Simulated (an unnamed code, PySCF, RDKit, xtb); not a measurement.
**CH2BBrF+: from the formula to a structure**

Task: start from the formula CH2BBrF+ (charge +1), draw up candidate structures, narrow them down in stages, and characterise the one that lies lowest at 298.15 K.

The funnel: GFN2-xTB relaxations, single points with a density functional, relaxations at PBE0-D3(BJ)/def2-SVP, harmonic vibrations, and a last energy at a higher level. All values are calculated.

10 further runs of the same task are left out: 10 set aside as unsound or not needed.

## Step 1: Candidates

A program enumerates the bonding patterns with one Lewis structure each (two rings at most, one unusual centre or charged pair), with their diastereomers. O–O, O–halogen and N–halogen bonds and N–N–N chains are not drawn. That gives 7 candidates.

```
label           SMILES     spin
 c032        FB[CH+]Br  singlet
 c182         F[B+]CBr  singlet
 c634       B[C+](F)Br  singlet
 c707        F[CH+]BBr  singlet
 c763         FC[B+]Br  singlet
 c784  [BH+][C@H](F)Br  singlet
 c816     [CH2+]B(F)Br  singlet
```

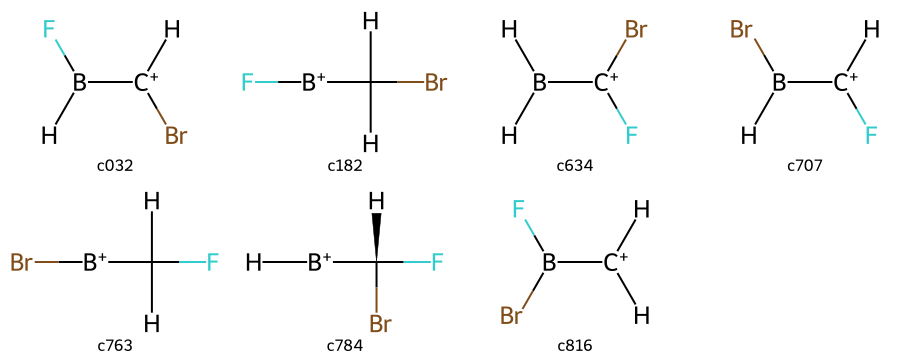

Structural formulas of the candidates.

Candidates are built by distance geometry, with a force field where one applies, in up to four conformers (letters a to d). 6 starts with atoms placed at random are added, to find patterns that the rules miss.

## Step 2: Cheap relaxation of all starts

All 15 starts are relaxed the same way. One of them, c125 (atoms placed at random), in full:

The input, start.xyz:

```xyz
6
c125
C     -1.061010    -0.642480     0.508730
B      0.991450    -0.963150    -1.464120
Br    -0.100110    -2.087650    -0.037170
F      1.208510    -0.984840     0.493070
H     -1.304110     0.508670     0.355500
H      0.435260    -1.648270     1.238130
```

Launch:

```console
$ xtb start.xyz --gfn 2 --opt --chrg 1
```

Output (excerpt; [...] marks lines left out):

```text
* xtb version 6.7.1
[...]
          :  # basis functions                  24          :
[...]
          :  # electrons                        22          :
[...]
          :  Hamiltonian                  GFN2-xTB          :
[...]
          :  net charge                          1          :
          :  unpaired electrons                  0          :
[...]
   *** convergence criteria satisfied after 23 iterations ***
[...]
   *** GEOMETRY OPTIMIZATION CONVERGED AFTER 51 ITERATIONS ***
[...]
   *** convergence criteria satisfied after 3 iterations ***
[...]
         ::                     SUMMARY                     ::
         :::::::::::::::::::::::::::::::::::::::::::::::::::::
         :: total energy             -12.486672957447 Eh    ::
         :: gradient norm              0.000138148851 Eh/a0 ::
         :: HOMO-LUMO gap              0.717632216313 eV    ::
         ::.................................................::
         :: SCC energy               -12.560811421539 Eh    ::
         :: -> isotropic ES            0.120547280379 Eh    ::
         :: -> anisotropic ES         -0.008580147085 Eh    ::
         :: -> anisotropic XC          0.000575700788 Eh    ::
         :: -> dispersion             -0.002150374833 Eh    ::
         :: repulsion energy           0.074138464092 Eh    ::
         :: add. restraining           0.000000000000 Eh    ::
         :: total charge               1.000000000000 e     ::
         :::::::::::::::::::::::::::::::::::::::::::::::::::::
[...]
        11        2.0000           -0.5869187             -15.9709 (HOMO)
        12        0.0000           -0.5605462             -15.2532 (LUMO)
[...]
     #   Z          covCN         q      C6AA      α(0)
     1   6 C        1.845    -0.042    32.277     9.178
     2   5 B        0.724     0.326    53.277    15.364
     3  35 Br       1.797     0.204   179.519    21.603
     4   9 F        0.722    -0.022     9.559     3.651
     5   1 H        0.928     0.174     1.239     1.741
     6   1 H        0.871     0.360     0.558     1.170
[...]
     #   Z sym  total        # sym  WBO       # sym  WBO       # sym  WBO
 ---------------------------------------------------------------------------
     1   6 C    2.843 --     3 Br   1.498     5 H    0.936     2 B    0.362
     2   5 B    2.120 --     4 F    1.609     1 C    0.362     3 Br   0.143
     3  35 Br   2.479 --     1 C    1.498     6 H    0.810     2 B    0.143
     4   9 F    1.611 --     2 B    1.609
     5   1 H    0.970 --     1 C    0.936
     6   1 H    0.870 --     3 Br   0.810
 ---------------------------------------------------------------------------
[...]
molecular dipole:
                 x           y           z       tot (Debye)
 q only:       -0.031      -2.685       0.743
   full:        0.650      -2.774       0.187       7.258
molecular quadrupole (traceless):
[...]
          | TOTAL ENERGY              -12.486672957447 Eh   |
          | GRADIENT NORM               0.000138148851 Eh/α |
          | HOMO-LUMO GAP               0.717632216313 eV   |
           -------------------------------------------------
[...]
```

## Step 3: The minima found

14 of the 15 relaxations converged; 3 ended on a minimum already found. 11 distinct structures remain:

```
label   start         SMILES after     spin  energy (kcal/mol)           note
c816a   drawn  [F][B]1[CH2][Br]1 ‡  singlet                0.0  bonds changed
c763a   drawn             FC[B+]Br  singlet               16.0               
c032b   drawn            FB[CH+]Br  singlet               23.2               
 c761  random    [F][B][CH][BrH] ‡  singlet               32.3               
c784a   drawn    [F][CH][BH][Br] ‡  singlet               33.8  bonds changed
c707a   drawn            F[CH+]BBr  singlet               35.6               
c634a   drawn           B[C+](F)Br  singlet               47.4               
 c943  random    [F][CH][B][BrH] ‡  singlet               59.1               
 c165  random          [FH+]B[C]Br  singlet               70.2               
 c978  random  [F][BH][H][C][Br] ‡  singlet               82.2               
 c125  random   [B][F].[CH][BrH] ‡  singlet              146.2     fell apart
```

‡ marks the bonded skeleton alone, with all bonds drawn single: no Lewis structure was assigned that passes a check against the bond lengths.

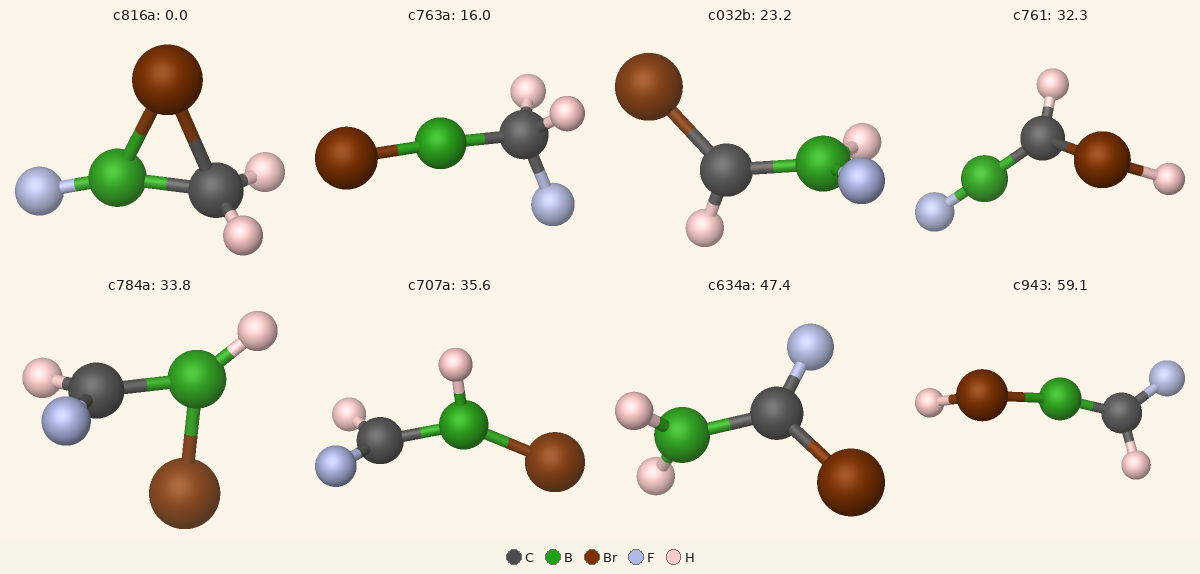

The 8 lowest minima that did not fall apart, with their GFN2-xTB energies in kcal/mol.

## Step 4: Screening with a density functional

A choice of the minima (the low ones first, few conformers of a pattern, up to a cap) and the lowest that fell apart get a single point at r2SCAN-D4/def2-SVP on the tight-binding geometry, and one at HF/STO-3G for comparison. The lowest singlets are also tried as triplets at the same geometry (label ending in t). The first, c816a:

The input, input.yaml:

```yaml
crystal:
  periodic: [false, false, false]
  atoms:
    - {symbol: C, position_ang: [-1.615175, -0.097428, -0.489118]}
    - {symbol: B, position_ang: [-1.578039, 1.083159, -1.425991]}
    - {symbol: Br, position_ang: [0.224127, 0.725220, -0.668404]}
    - {symbol: F, position_ang: [-1.952949, 1.967476, -2.229319]}
    - {symbol: H, position_ang: [-1.964945, -0.019595, 0.539937]}
    - {symbol: H, position_ang: [-1.603927, -1.128475, -0.841341]}
basis:
  gaussian:
    orbitals: def2-SVP
hamiltonian:
  xc: {name: r2SCAN}
  dispersion: d4
total_charge: 1
scf:
  lower_state_search: "off"
output:
  orbitals: {seedname: orbitals}
```

Launch:

```console
$ dft run input.yaml --threads 1 --pin off --max-ram 2610MiB --events-out events.jsonl --progress --plain --runs-dir runs
```

Output (excerpt; [...] marks lines left out):

```text
Warning: RAYON_NUM_THREADS=1 ignored (pool sized by the plan → 1); use --threads N
Functional definition: r2SCAN
  name "r2SCAN"
[...]
921 factors; their error is unknown
[...]
mean field -74487.14692812 eV, -2737.3521604069 hartree, gradient 8.9e-6 eV, S^2 0.000000; 0 other end points of the search recorded, 0 dependent functions left out
reference -74487.14693533 eV, -2737.3521606718 hartree; 28, 28 occupied and 56, 56 virtual orbitals, 921 factors
Total energy: -74487.16852919 eV, -2737.3529542314 hartree
Checks for a lower state left out: stability, starts, cluster_reference, orbital_swaps, neighbouring_geometries, increment
```

It took 4.2 s on 1 thread of AMD EPYC (Zen 3), shared host.

Relative energies in kcal/mol, each column from its lowest structure that stays in one piece:

```
 label               SMILES     spin  GFN2-xTB  HF/STO-3G  r2SCAN-D4/def2-SVP
 c816a  [F][B]1[CH2][Br]1 ‡  singlet       0.0        0.0                 0.0
 c763a             FC[B+]Br  singlet      16.0       36.3                34.6
 c032b            FB[CH+]Br  singlet      23.2       33.6                34.6
 c784a    [F][CH][BH][Br] ‡  singlet      33.8       54.2                50.2
  c761    [F][B][CH][BrH] ‡  singlet      32.3       68.3                52.4
 c707a            F[CH+]BBr  singlet      35.6       52.6                54.0
c032bt            FB[CH+]Br  triplet         –          –                76.4
c816at  [F][B]1[CH2][Br]1 ‡  triplet         –          –               123.9
c763at             FC[B+]Br  triplet         –          –               142.6
  c125   [B][F].[CH][BrH] ‡  singlet     146.2      204.0               169.4
```

‡ marks the bonded skeleton alone, with all bonds drawn single: no Lewis structure was assigned that passes a check against the bond lengths.

## Step 5: Relaxing the best candidates

3 candidates are relaxed at PBE0-D3(BJ)/def2-SVP (chosen among the lowest in one piece). The first, c816a:

The input, input.yaml:

```yaml
basis:
  gaussian: {orbitals: def2-SVP}
crystal:
  periodic: [false, false, false]
  atoms:
    - symbol: C
      position_ang: [-1.615175, -0.097428, -0.489118]
    - symbol: B
      position_ang: [-1.578039, 1.083159, -1.425991]
    - symbol: Br
      position_ang: [0.224127, 0.725220, -0.668404]
    - symbol: F
      position_ang: [-1.952949, 1.967476, -2.229319]
    - symbol: H
      position_ang: [-1.964945, -0.019595, 0.539937]
    - symbol: H
      position_ang: [-1.603927, -1.128475, -0.841341]
total_charge: 1
magnetization: {spin_polarized: false, initial_magnetization: 0}
hamiltonian: {xc: pbe0, dispersion: d3bj}
scf: {lower_state_search: "off"}
relax: {f_tol: 0.003}
```

Launch:

```console
$ dft run input.yaml --threads 1 --pin off --max-ram 2610MiB --events-out events.jsonl --progress --plain --runs-dir runs
```

Output (excerpt; [...] marks lines left out):

```text
Warning: RAYON_NUM_THREADS=1 ignored (pool sized by the plan → 1); use --threads N
[...]
Functional definition: PBE0
  name "PBE0"
[...]
904 factors; integrals over basis functions are off by at most 3.9e-4 eV
[...]
mean field -74476.71853579 eV, -2736.9689240574 hartree, gradient 2.3e-6 eV, S^2 0.000000; 0 other end points of the search recorded, 0 dependent functions left out
[...]
reference -74476.71855523 eV, -2736.9689247716 hartree; 28, 28 occupied and 56, 56 virtual orbitals, 904 factors
relax step   1: F+E_penalty+E_count = -74476.81268421 eV  Δ(F+E_penalty+E_count) = +0.000e0 eV  max|allowed force component| = 7.414e-1 eV/Å  Δτ_max = 0.0000 Å  (16 SCF iters, accepted)
[...]
relax step   3: F+E_penalty+E_count = -74476.84800832 eV  Δ(F+E_penalty+E_count) = -7.362e-3 eV  max|allowed force component| = 1.278e-1 eV/Å  Δτ_max = 0.0194 Å  (22 SCF iters, accepted)
[...]
relax step   9: F+E_penalty+E_count = -74476.85065507 eV  Δ(F+E_penalty+E_count) = -4.620e-6 eV  max|allowed force component| = 6.262e-4 eV/Å  Δτ_max = 0.0003 Å  (13 SCF iters, accepted)
Total energy: -74476.85067469 eV, -2736.9737800722 hartree
Atom 0 at    -1.634820    -0.101474    -0.490457 Å, force    -0.000254     0.000272    -0.000310 eV/Å
Atom 1 at    -1.550724     1.083258    -1.417689 Å, force     0.000040    -0.000335     0.000220 eV/Å
Atom 2 at     0.266389     0.721632    -0.654408 Å, force     0.000136     0.000122    -0.000061 eV/Å
Atom 3 at    -1.990256     1.946760    -2.224050 Å, force     0.000060    -0.000232     0.000225 eV/Å
Atom 4 at    -1.976347     0.010646     0.548349 Å, force    -0.000150     0.000528     0.000552 eV/Å
Atom 5 at    -1.605151    -1.130465    -0.875981 Å, force     0.000167    -0.000355    -0.000626 eV/Å
Dipole moment:    -0.498516    -0.369225     0.165891 e Å
Checks for a lower state left out: stability, starts, cluster_reference, orbital_swaps, neighbouring_geometries, increment
```

Run time: 54 s. Hardware: 1 thread of AMD EPYC (Zen 3), shared host.

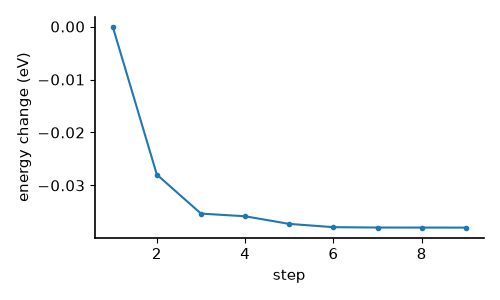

Energy along the run, all evaluated steps.

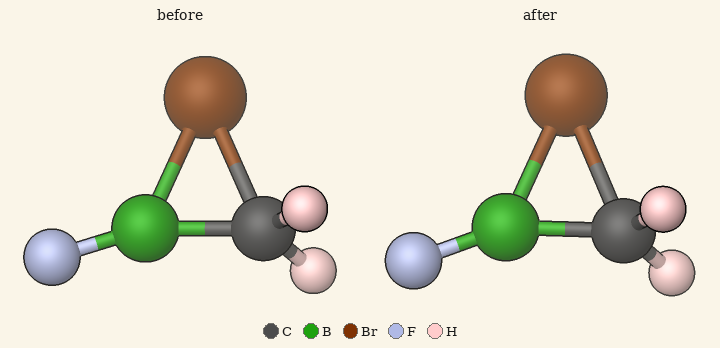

Before and after, at one scale.

After the run. Bond lengths: C1–B2 1.507 Å, C1–Br3 2.078 Å, B2–Br3 2.004 Å, B2–F4 1.261 Å, C1–H5 1.099 Å, C1–H6 1.099 Å. Angles: C1–B2–Br3 71.0°, C1–B2–F4 155.9°, Br3–B2–F4 133.1°, B2–C1–Br3 65.7°, C1–Br3–B2 43.3°, B2–C1–H5 121.2°, B2–C1–H6 121.2°, Br3–C1–H5 108.6°, Br3–C1–H6 108.6°, H5–C1–H6 115.8°.

## Step 6: The relaxed candidates

```
label     spin  r2SCAN-D4/def2-SVP (kcal/mol)  PBE0-D3(BJ)/def2-SVP, relaxed (kcal/mol)  time
c816a  singlet                            0.0                                       0.0  54 s
c763a  singlet                           34.6                                      32.7  32 s
c032b  singlet                           34.6                                      34.5  76 s
```

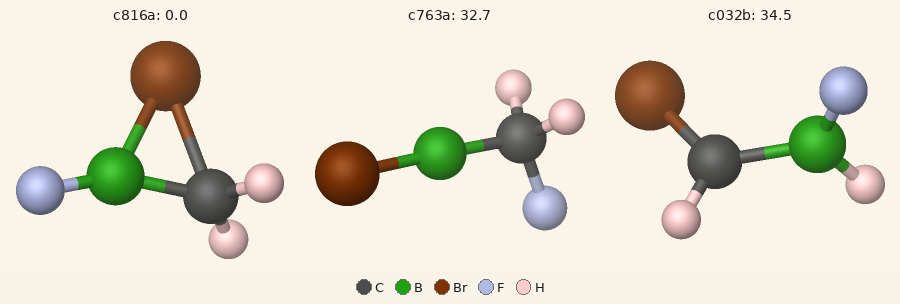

The relaxed structures, with energies at PBE0-D3(BJ)/def2-SVP in kcal/mol.

## Step 7: Vibrations and thermal terms

The lowest few in one piece go on as finalists. Harmonic vibrations at PBE0-D3(BJ)/def2-SVP test each finalist and give the zero-point energy and the thermal terms. The first, c816a:

The input, input.yaml:

```yaml
basis:
  gaussian: {orbitals: def2-SVP}
crystal:
  periodic: [false, false, false]
  atoms:
    - {symbol: C, position_ang: [-1.634820, -0.101474, -0.490457]}
    - {symbol: B, position_ang: [-1.550724, 1.083258, -1.417689]}
    - {symbol: Br, position_ang: [0.266389, 0.721632, -0.654408]}
    - {symbol: F, position_ang: [-1.990256, 1.946760, -2.224050]}
    - {symbol: H, position_ang: [-1.976347, 0.010646, 0.548349]}
    - {symbol: H, position_ang: [-1.605151, -1.130465, -0.875981]}
total_charge: 1
hamiltonian: {xc: {name: PBE0}, dispersion: d3bj}
scf: {lower_state_search: "off"}
phonons: {}
```

Launch:

```console
$ dft run input.yaml --threads 1 --pin off --max-ram 2610MiB --events-out events.jsonl --progress --plain --runs-dir runs
```

Output (excerpt; [...] marks lines left out):

```text
Warning: RAYON_NUM_THREADS=1 ignored (pool sized by the plan → 1); use --threads N
Functional definition: PBE0
  name "PBE0"
[...]
903 factors; integrals over basis functions are off by at most 4.3e-4 eV
[...]
mean field -74476.75671454 eV, -2736.9703271005 hartree, gradient 2.6e-6 eV, S^2 0.000000; 0 other end points of the search recorded, 0 dependent functions left out
[...]
reference -74476.75673406 eV, -2736.9703278179 hartree; 28, 28 occupied and 56, 56 virtual orbitals, 903 factors
[...]
903 factors; integrals over basis functions are off by at most 4.2e-4 eV
mean field -74476.75667104 eV, -2736.9703255019 hartree, gradient 1.1e-6 eV, S^2 0.000000; 0 other end points of the search recorded, 0 dependent functions left out
[...]
reference -74476.75669056 eV, -2736.9703262193 hartree; 28, 28 occupied and 56, 56 virtual orbitals, 903 factors
[...]
903 factors; integrals over basis functions are off by at most 4.3e-4 eV
[...]
reference -74476.75671089 eV, -2736.9703269665 hartree; 28, 28 occupied and 56, 56 virtual orbitals, 903 factors
Total energy: -74476.85067278 eV, -2736.9737800021 hartree
Atom 0 at    -1.634820    -0.101474    -0.490457 Å, force    -0.000082     0.000344    -0.000286 eV/Å
Atom 1 at    -1.550724     1.083258    -1.417689 Å, force     0.000012    -0.000287     0.000171 eV/Å
Atom 2 at     0.266389     0.721632    -0.654408 Å, force    -0.000004     0.000093    -0.000073 eV/Å
Atom 3 at    -1.990256     1.946760    -2.224050 Å, force     0.000107    -0.000287     0.000283 eV/Å
Atom 4 at    -1.976347     0.010646     0.548349 Å, force    -0.000172     0.000516     0.000537 eV/Å
Atom 5 at    -1.605151    -1.130465    -0.875981 Å, force     0.000139    -0.000380    -0.000631 eV/Å
Dipole moment:    -0.498516    -0.369226     0.165892 e Å
Vibrations: 256.79 334.61 380.99 530.05 798.54 840.43 889.23 1066.30 1362.42 1715.00 3128.35 3240.13 cm⁻¹, zero-point energy 0.901541 eV
Checks for a lower state left out: stability, starts, cluster_reference, orbital_swaps, neighbouring_geometries, increment
```

It took 2.7 min on 1 thread of AMD EPYC (Zen 3), shared host.

## Step 8: Thermal terms of the finalists

At 298.15 K and 1 atm, ideal gas, rigid rotor and harmonic oscillator:

```
label               SMILES     spin  point group  lowest mode (cm⁻¹)  zero-point (kcal/mol)  G − E (kcal/mol)
c816a  [F][B]1[CH2][Br]1 ‡  singlet           Cs                 257                   20.8               2.9
c763a             FC[B+]Br  singlet           Cs                  96                   20.8               2.5
c032b            FB[CH+]Br  singlet           C1                  85                   19.2               0.3
```

Chiral structures get −RT ln 2 for their mirror image.

‡ marks the bonded skeleton alone, with all bonds drawn single: no Lewis structure was assigned that passes a check against the bond lengths.

## Step 9: The final energy

Each finalist gets a single point at CCSD(T)/def2-TZVP.

c816a, CCSD(T)/def2-TZVP:

input.yaml: that of step 7 with these lines changed.

```diff
@@ -1,3 +1 @@
-basis:
-  gaussian: {orbitals: def2-SVP}
 crystal:
@@ -11,5 +9,8 @@
     - {symbol: H, position_ang: [-1.605151, -1.130465, -0.875981]}
+basis:
+  gaussian:
+    orbitals: def2-TZVP
 total_charge: 1
-hamiltonian: {xc: {name: PBE0}, dispersion: d3bj}
-scf: {lower_state_search: "off"}
-phonons: {}
+correlation:
+  method: ccsd_t
+  frozen_orbitals: {C: 1, H: 0, F: 1, B: 1, Br: 9}
```

Launch:

```console
$ dft run input.yaml --threads 1 --pin off --max-ram 2610MiB --events-out events.jsonl --progress --plain --runs-dir runs
```

Output (excerpt; [...] marks lines left out):

```text
Warning: RAYON_NUM_THREADS=1 ignored (pool sized by the plan → 1); use --threads N
Functional definition: HF
  name "HF"
[...]
1032 factors; integrals over basis functions are off by at most 1.3e-3 eV
[...]
mean field -74433.60356258 eV, -2735.3844780164 hartree, gradient 1.9e-6 eV, S^2 0.000000; 0 other end points of the search recorded, 0 dependent functions left out
12 core orbitals not correlated: weight in the atoms' cores, before any rotation towards them, 1.000 or more for the frozen orbitals, at most 0.000 for the correlated occupied ones
reference -74433.60356258 eV, -2735.3844780164 hartree; 16, 16 occupied and 125, 125 virtual orbitals, 1032 factors
second order -20.70321244 eV of doubles, -0.00000000 eV of singles
cycle   1  -20.58038324 eV  change    1.2e-1 eV  update   1.1e-1
[...]
cycle  10  -21.16577588 eV  change   -8.2e-7 eV  update   9.9e-6
perturbative correction -0.81238874 eV, -0.0298547357 hartree
Total energy: -74455.58172721 eV, -2736.1921606690 hartree
```

It took 2.6 min on 1 thread of AMD EPYC (Zen 3), shared host; peak memory 1.1 GiB.

## Step 10: c763a at CCSD(T)/def2-TZVP

The input, input.yaml:

```yaml
basis:
  gaussian:
    orbitals: def2-TZVP
crystal:
  periodic: [false, false, false]
  atoms:
    - symbol: C
      position_ang: [-1.946374, 0.221193, -0.702763]
    - symbol: B
      position_ang: [-0.591103, 0.832353, -1.078959]
    - symbol: Br
      position_ang: [0.969368, 1.491292, -1.530521]
    - symbol: F
      position_ang: [-2.000819, -1.039658, -1.198308]
    - symbol: H
      position_ang: [-2.057848, 0.234450, 0.402439]
    - symbol: H
      position_ang: [-2.759471, 0.859198, -1.110052]
correlation:
  method: ccsd_t
  frozen_orbitals: {C: 1, H: 0, F: 1, B: 1, Br: 9}
total_charge: 1
```

Launch:

```console
$ dft run input.yaml --threads 1 --pin off --max-ram 2610MiB --events-out events.jsonl --progress --plain --runs-dir runs
```

Output (excerpt; [...] marks lines left out):

```text
Warning: RAYON_NUM_THREADS=1 ignored (pool sized by the plan → 1); use --threads N
Functional definition: HF
  name "HF"
[...]
1029 factors; integrals over basis functions are off by at most 1.2e-3 eV
[...]
mean field -74432.36162251 eV, -2735.3388375605 hartree, gradient 1.3e-6 eV, S^2 0.000000; 0 other end points of the search recorded, 0 dependent functions left out
12 core orbitals not correlated: weight in the atoms' cores, before any rotation towards them, 1.000 or more for the frozen orbitals, at most 0.000 for the correlated occupied ones
reference -74432.36162251 eV, -2735.3388375605 hartree; 16, 16 occupied and 125, 125 virtual orbitals, 1029 factors
second order -20.47447856 eV of doubles, -0.00000000 eV of singles
cycle   1  -20.46967546 eV  change    4.8e-3 eV  update   1.1e-1
[...]
cycle  11  -21.04172254 eV  change    3.7e-5 eV  update   1.1e-5
perturbative correction -0.78237319 eV, -0.0287516843 hartree
Total energy: -74454.18571824 eV, -2736.1408582857 hartree
```

It took 2.3 min on 1 thread of AMD EPYC (Zen 3), shared host; peak memory 1.1 GiB.

(Part 1 of 2 ends here.)
